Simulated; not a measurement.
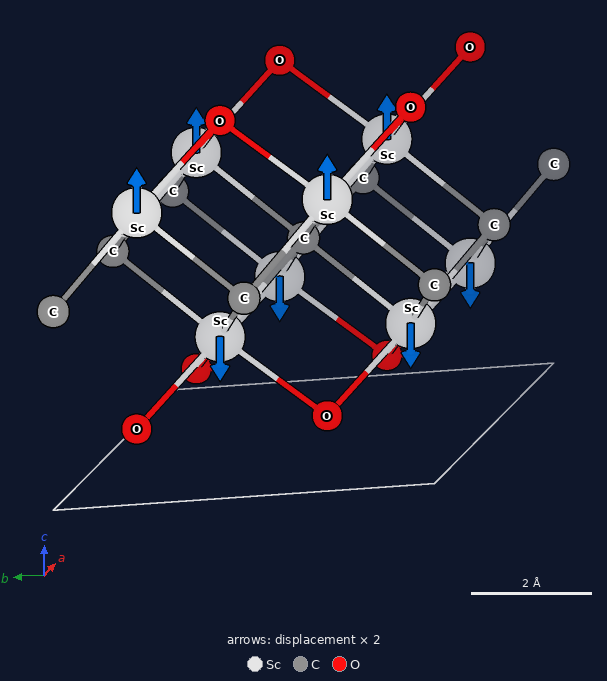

A relaxation of a slab of composition Sc$_{2}$CO$_{2}$ (coarse preliminary run). The starting structure is drawn; blue arrows show the displacements (the part carried along by the change of the cell is left out), magnified 2 times.

The picture is a ball-and-stick view of the 2 × 2 repeat of the cell, outlined in the plane, without the vacuum, seen from a free direction.

Method: DFT PBE+D3(BJ), scalar-relativistic, plane waves, PAW. Set-up: plane-wave cutoff 420 eV; k-point mesh 9 × 9 × 1; occupations gaussian; smearing width 0.1 eV; no spin polarisation; cell and atoms relaxed; force threshold 0.05 eV/Å; at most 80 steps.

Q: Which element moves most?

A: Scandium: up to 0.41 Å, against 0.03 Å for oxygen.

Q: What did the optimiser do to the structure, and how much energy did it gain?

A: The energy falls by 2.014 eV per cell of the calculation in 8 accepted moves (10 points after the start). Largest force component: 4.7 eV/Å at the start, 0.00016 eV/Å at the end. The SCF was repeated twice at an unchanged geometry on a basis and grid sized afresh for the cell, which shifted the energy by 4.6 meV per cell of the calculation at most. The largest moves relative to the cell and the layer's centre, 0.41 Å, are those of Sc atoms. Largest moves by element: Sc 0.41 Å, O 0.03 Å. C stays in place. In the plane the drawn cell goes a 6.504 → 6.397 Å (−1.6 %), b 6.504 → 6.397 Å (−1.6 %). Among the contacts that change: Sc–Sc 3.225 → 3.903 Å, C–Sc 2.290 → 2.523 Å, O–Sc 2.224 → 1.997 Å, Sc–Sc 3.252 → 3.198 Å. Bond angles that change, for instance: C–Sc–O 177.5° → 159.4°, O–Sc–O 94.0° → 106.4°, Sc–O–Sc 94.0° → 106.4°.

The PBE+D3(BJ) cell relaxation behind this (5 atoms in its input) took 84 s (wall time) on one thread (processor not recorded). The program was a development build.
